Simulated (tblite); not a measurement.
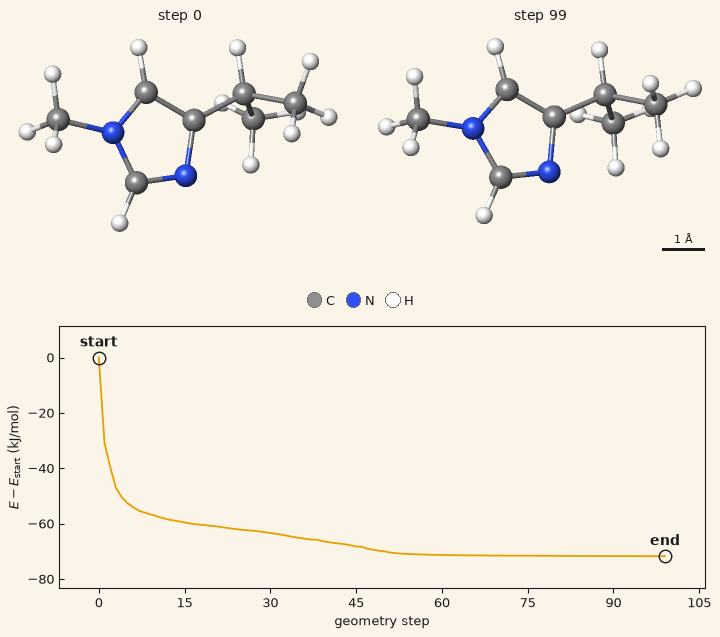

First and last geometry of a relaxation of C$_{7}$H$_{12}$N$_{2}$, with the history of the run. Style: ball-and-stick. Shown at a tilt.

The calculation used GFN2-xTB geometry optimisation, gas phase in tblite 0.8.0. 

### Read the history and describe the run.

It converged. The largest move after the best rigid fit is that of an H atom, 0.94 Å. Largest moves by element: H 0.94 Å, C 0.18 Å, N 0.14 Å. Some distances before and after: C–H 1.130 → 1.088 Å, C–N 1.475 → 1.435 Å, C–C 1.489 → 1.529 Å, C–C 1.401 → 1.368 Å. Among the angles between lasting bonds that change: N–C–H 128.6° → 122.0°, C–C–H 116.0° → 109.4°, C–N–C 121.1° → 126.8°. Among other motions, torsion angles change about C–C by about 50°. After 99 geometry steps the energy has fallen by 71.8 kJ/mol.

The GFN2-xTB geometry optimisation behind this (21 atoms in its input) took 2.8 s on one thread of Intel Xeon at 2.5 GHz, with a peak memory of 0.18 GiB. The host was shared with other jobs, which can slow a run.
